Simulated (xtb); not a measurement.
# Geometry relaxation of MoSCl₂F₂ (part 1 of 4)

MoSCl₂F₂, computed with GFN1-xTB (xtb 6.7.1).

The geometry comes from this level: GFN2-xTB.

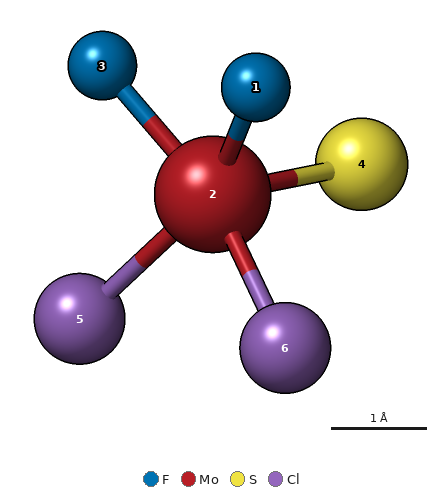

*The structure as given in the input (ball-and-stick view, seen at a tilt; atoms are numbered from 1 in the order of the input). Sticks mark near contacts.*

Bond lengths as drawn: Cl–Mo 2.18 Å, F–Mo 1.82 Å and Mo–S 2.15 Å.

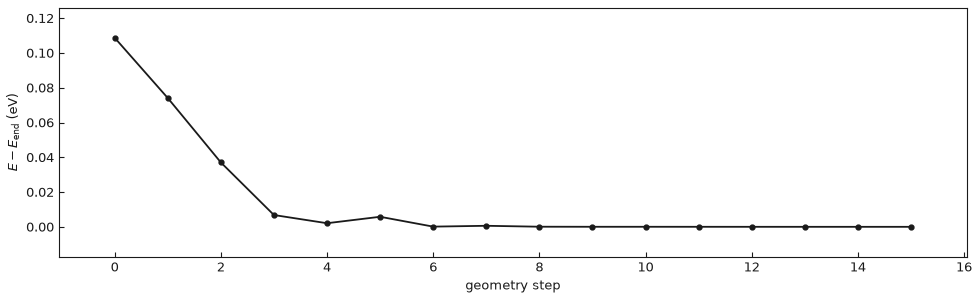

*Progress of the relaxation, step by step (steps are counted from 0).*

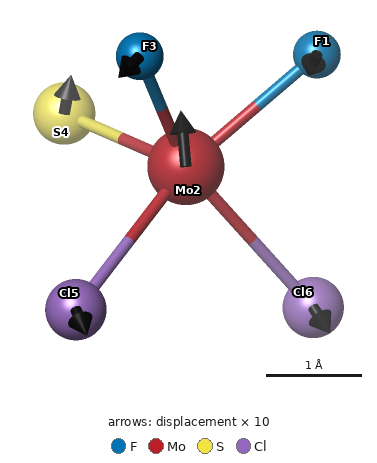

*The starting structure with the displacements as black arrows, magnified 10 times (ball-and-stick view, seen at a tilt). The two geometries are laid on each other by the best rigid fit.*

Over 15 geometry steps the energy falls by 0.109 eV. Mo2 moves most after the best rigid fit: 0.060 Å. By element the largest moves are Mo 0.060 Å, S 0.043 Å, Cl 0.037 Å, F 0.036 Å. Distances before and after: Mo2–Cl5 2.181 → 2.246 Å, F1–Mo2 1.819 → 1.766 Å, Mo2–S4 2.154 → 2.130 Å. Among the angles that change: F1–Mo2–F3 80.9° → 84.7°, Cl5–Mo2–Cl6 93.0° → 89.8°. (Atoms are counted from 1 in the order of the input.)

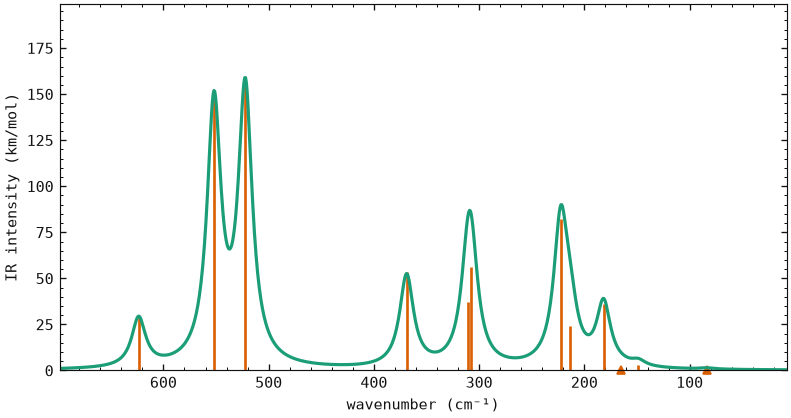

*Harmonic infrared spectrum, unscaled: sticks (degenerate modes added up, dark ones marked on the axis) with a Lorentzian envelope of 16 cm⁻¹ full width, scaled to the tallest stick.*

12 modes from 83 to 624 cm⁻¹, none imaginary. The strongest line is at 522 cm⁻¹ (159 km/mol). All modes, in cm⁻¹ (km/mol): 83 (0.7), 149 (3.2), 165 (0.2), 182 (36), 213 (24), 222 (82), 308 (56), 311 (37), 369 (53), 522 (159), 552 (151), 624 (28).

The input that produced these results follows, with the program's output.

Input (mol.xyz):
```
6

F     -0.07787000    -1.04912000     1.52445000
Mo     0.04098000    -0.00429000     0.04015000
F      1.57344000    -0.96408000    -0.16120000
S     -1.31396000    -0.95740000    -1.33670000
Cl     0.99521000     1.54474000    -1.16254000
Cl    -1.21781000     1.43014000     1.09584000
```

File .CHRG:
```
0
```

File .UHF:
```
0
```

Launch command:
```bash
xtb mol.xyz --ohess vtight --gfn 1 --parallel 1 > xtb.out
```

The program's output:
```
* xtb version 6.7.1
   ID    Z sym.   atoms
    1    9 F      1, 3
    2   42 Mo     2
    3   16 S      4
    4   17 Cl     5, 6

           -------------------------------------------------
          |                Calculation Setup                |
           -------------------------------------------------

          program call               : xtb mol.xyz --ohess vtight --gfn 1 --parallel 1
          coordinate file            : mol.xyz
          omp threads                :                     1

           -------------------------------------------------
          |                 G F N 1 - x T B                 |
           -------------------------------------------------

      * Hamiltonian:
        H0-scaling (s, p, d)           1.850000    2.250000    2.000000
        zeta-weighting                 0.000000
      * Dispersion:
        s8                             2.400000
        a1                             0.630000
        a2                             5.000000
        s9                             0.000000
      * Repulsion:
        kExp                           1.500000
        rExp                           1.000000
      * Coulomb:
        alpha                          2.000000
        third order                    atomic
        anisotropic                    false
      * Halogen bond correction:
        rad-scale                      1.300000
        damping                        0.440000

          ...................................................
          :                      SETUP                      :
          :.................................................:
          :  # basis functions                  48          :
          :  # atomic orbitals                  44          :
          :  # shells                           16          :
          :  # electrons                        40          :
          :  # halogen bonds                     2          :
          :  max. iterations                   250          :
          :  Hamiltonian                  GFN1-xTB          :
          :  restarted?                      false          :
          :  GBSA solvation                  false          :
          :  PC potential                    false          :
          :  electronic temp.          300.0000000     K    :
          :  accuracy                    1.0000000          :
          :  -> integral cutoff          0.2500000E+02      :
          :  -> integral neglect         0.1000000E-07      :
          :  -> SCF convergence          0.1000000E-05 Eh   :
          :  -> wf. convergence          0.2000000E-04 e    :
          :  Broyden damping             0.4000000          :
          :  net charge                          0          :
          :  unpaired electrons                  0          :
          ...................................................

 iter      E             dE          RMSdq      gap      omega  full diag
   1    -24.7653145 -0.247653E+02  0.858E+00    3.52       0.0  T
   2    -24.7800101 -0.146956E-01  0.440E+00    2.77       1.0  T
   3    -24.7635848  0.164253E-01  0.415E+00    3.94       1.0  T
   4    -24.8056529 -0.420681E-01  0.113E+00    2.99       1.0  T
   5    -24.8114713 -0.581841E-02  0.134E-01    3.21       1.0  T
   6    -24.8115279 -0.565824E-04  0.242E-02    3.19       1.7  T
   7    -24.8115269  0.103305E-05  0.198E-02    3.19       2.1  T
   8    -24.8115283 -0.139003E-05  0.227E-04    3.19     179.7  T
   9    -24.8115283 -0.151598E-09  0.503E-05    3.19     812.2  T
  10    -24.8115283 -0.533262E-11  0.413E-05    3.19     988.8  T

   *** convergence criteria satisfied after 10 iterations ***

         #    Occupation            Energy/Eh            Energy/eV
      -------------------------------------------------------------
         1        2.0000           -0.9813696             -26.7044
       ...           ...                  ...                  ...
        14        2.0000           -0.5249653             -14.2850
        15        2.0000           -0.5242191             -14.2647
        16        2.0000           -0.5214101             -14.1883
        17        2.0000           -0.5106742             -13.8962
        18        2.0000           -0.4955209             -13.4838
        19        2.0000           -0.4750313             -12.9263
        20        2.0000           -0.4742192             -12.9042 (HOMO)
        21                         -0.3571005              -9.7172 (LUMO)
        22                         -0.3366927              -9.1619
        23                         -0.3351119              -9.1189
        24                         -0.2966340              -8.0718
        25                         -0.1865029              -5.0750
       ...                                ...                  ...
        44                          0.4015685              10.9272
      -------------------------------------------------------------
                  HL-Gap            0.1171187 Eh            3.1870 eV
             Fermi-level           -0.4156598 Eh          -11.3107 eV

 SCC (total)                   0 d,  0 h,  0 min,  0.011 sec
 SCC setup                      ...        0 min,  0.000 sec (  0.514%)
 Dispersion                     ...        0 min,  0.000 sec (  0.185%)
 classical contributions        ...        0 min,  0.000 sec (  0.106%)
 integral evaluation            ...        0 min,  0.003 sec ( 25.178%)
 iterations                     ...        0 min,  0.004 sec ( 34.443%)
 molecular gradient             ...        0 min,  0.004 sec ( 37.881%)
 printout                       ...        0 min,  0.000 sec (  1.563%)

         :::::::::::::::::::::::::::::::::::::::::::::::::::::
         ::                     SUMMARY                     ::
         :::::::::::::::::::::::::::::::::::::::::::::::::::::
         :: total energy             -24.758438309304 Eh    ::
         :: gradient norm              0.056980051844 Eh/a0 ::
         :: HOMO-LUMO gap              3.186961407691 eV    ::
         ::.................................................::
         :: SCC energy               -24.811528280154 Eh    ::
         :: -> electrostatic           0.168600332500 Eh    ::
         :: repulsion energy           0.056778183629 Eh    ::
         :: dispersion energy         -0.003688212779 Eh    ::
         :: halogen bond corr.         0.000000000000 Eh    ::
         :: add. restraining           0.000000000000 Eh    ::
         :: total charge               0.000000000000 e     ::
         :::::::::::::::::::::::::::::::::::::::::::::::::::::

      -----------------------------------------------------------
     |                   =====================                   |
     |                        A N C O P T                        |
     |                   =====================                   |
     |               Approximate Normal Coordinate               |
     |                Rational Function Optimizer                |
      -----------------------------------------------------------
      -----------------------------------------------------------
     |                   =====================                   |
     |                        A N C O P T                        |
     |                   =====================                   |
     |               Approximate Normal Coordinate               |
     |                Rational Function Optimizer                |
      -----------------------------------------------------------

          ...................................................
          :                      SETUP                      :
          :.................................................:
          :   optimization level         verytight          :
          :   max. optcycles                   200          :
          :   ANC micro-cycles                  20          :
          :   degrees of freedom                12          :
          :.................................................:
          :   RF solver                   davidson          :
          :   write xtbopt.log                true          :
          :   linear?                        false          :
          :   energy convergence         0.1000000E-06 Eh   :
          :   grad. convergence          0.2000000E-03 Eh/α :
          :   maxmium RF displ.          1.0000000          :
          :   Hlow (freq-cutoff)         0.1000000E-01      :
          :   Hmax (freq-cutoff)         5.0000000          :
          :   S6 in model hess.         20.0000000          :
          ...................................................

generating ANC from exact Hessian ...
Using Lindh-Hessian (1995)
 Shifting diagonal of input Hessian by    1.1242038781028273E-002
 Lowest  eigenvalues of input Hessian
    0.010000    0.000000    0.000000    0.000000    0.000000    0.000000
    0.000000    0.013787    0.015540    0.017396    0.020780    0.026583
    0.053909    0.129363    0.142406    0.241104    0.757214    0.870706
 Highest eigenvalues
    0.053909    0.129363    0.142406    0.241104    0.757214    0.870706

........................................................................
.............................. CYCLE    1 ..............................
........................................................................

 iter      E             dE          RMSdq      gap      omega  full diag
   1    -24.8115283 -0.248115E+02  0.471E-07    3.19       0.0  T
   2    -24.8115283 -0.852651E-13  0.548E-07    3.19   74497.2  T
   3    -24.8115283  0.461853E-13  0.975E-08    3.19  100000.0  T
     SCC iter.                  ...        0 min,  0.001 sec
     gradient                   ...        0 min,  0.004 sec
 * total energy  :   -24.7584383 Eh     change       -0.8867573E-11 Eh
   gradient norm :     0.0569801 Eh/α   predicted     0.0000000E+00 (-100.00%)
   displ. norm   :     0.2146026 α      lambda       -0.9421043E-02
   maximum displ.:     0.1515535 α      in ANC's #10, #8, #3, ...

........................................................................
.............................. CYCLE    2 ..............................
........................................................................

 iter      E             dE          RMSdq      gap      omega  full diag
   1    -24.8167624 -0.248168E+02  0.447E-01    3.19       0.0  T
   2    -24.8171076 -0.345233E-03  0.122E-01    3.12       1.0  T
   3    -24.8170783  0.292668E-04  0.218E-01    3.19       1.0  T
   4    -24.8172302 -0.151876E-03  0.784E-02    3.16       1.0  T
   5    -24.8172439 -0.136958E-04  0.635E-03    3.15       6.4  T
   6    -24.8172439 -0.856109E-08  0.139E-04    3.15     293.6  T
   7    -24.8172439 -0.225207E-10  0.615E-05    3.15     664.2  T
     SCC iter.                  ...        0 min,  0.002 sec
     gradient                   ...        0 min,  0.004 sec
 * total energy  :   -24.7597115 Eh     change       -0.1273180E-02 Eh
   gradient norm :     0.0598424 Eh/α   predicted    -0.4927465E-02 ( 287.02%)
   displ. norm   :     0.1127947 α      lambda       -0.5528170E-02
   maximum displ.:     0.0829337 α      in ANC's #10, #8, #1, ...

........................................................................
.............................. CYCLE    3 ..............................
........................................................................

 iter      E             dE          RMSdq      gap      omega  full diag
   1    -24.8049385 -0.248049E+02  0.130E-01    3.03       0.0  T
   2    -24.8049280  0.104623E-04  0.112E-01    3.07       1.0  T
   3    -24.8049824 -0.543381E-04  0.499E-02    3.04       1.0  T
   4    -24.8049882 -0.579437E-05  0.152E-02    3.05       2.7  T
   5    -24.8049890 -0.823921E-06  0.409E-03    3.04      10.0  T
   6    -24.8049890 -0.638878E-07  0.170E-04    3.05     240.1  T
   7    -24.8049890 -0.414708E-10  0.879E-05    3.05     464.6  T
     SCC iter.                  ...        0 min,  0.002 sec
     gradient                   ...        0 min,  0.004 sec
 * total energy  :   -24.7610729 Eh     change       -0.1361398E-02 Eh
   gradient norm :     0.0269472 Eh/α   predicted    -0.2799253E-02 ( 105.62%)
   displ. norm   :     0.1367659 α      lambda       -0.2647723E-02
   maximum displ.:     0.1171003 α      in ANC's #8, #6, #7, ...

........................................................................
.............................. CYCLE    4 ..............................
........................................................................

 iter      E             dE          RMSdq      gap      omega  full diag
   1    -24.8157122 -0.248157E+02  0.126E-01    3.25       0.0  T
   2    -24.8157023  0.990196E-05  0.168E-01    3.20       1.0  T
   3    -24.8158002 -0.979249E-04  0.522E-02    3.23       1.0  T
   4    -24.8157941  0.612764E-05  0.443E-02    3.22       1.0  T
   5    -24.8158006 -0.645454E-05  0.156E-03    3.23      26.1  T
   6    -24.8158006 -0.516275E-08  0.119E-04    3.23     343.5  T
   7    -24.8158006 -0.108820E-10  0.506E-05    3.23     807.3  T
     SCC iter.                  ...        0 min,  0.001 sec
     gradient                   ...        0 min,  0.005 sec
 * total energy  :   -24.7621848 Eh     change       -0.1111888E-02 Eh
   gradient norm :     0.0134512 Eh/α   predicted    -0.1348624E-02 (  21.29%)
   displ. norm   :     0.0879076 α      lambda       -0.4619595E-03
   maximum displ.:     0.0712787 α      in ANC's #1, #6, #7, ...
```

Time and hardware: the xtb run behind this (6 atoms in its input) took 0.42 s of wall time on one thread of Intel Xeon 6975P-C (Granite Rapids). The host was shared with other jobs.
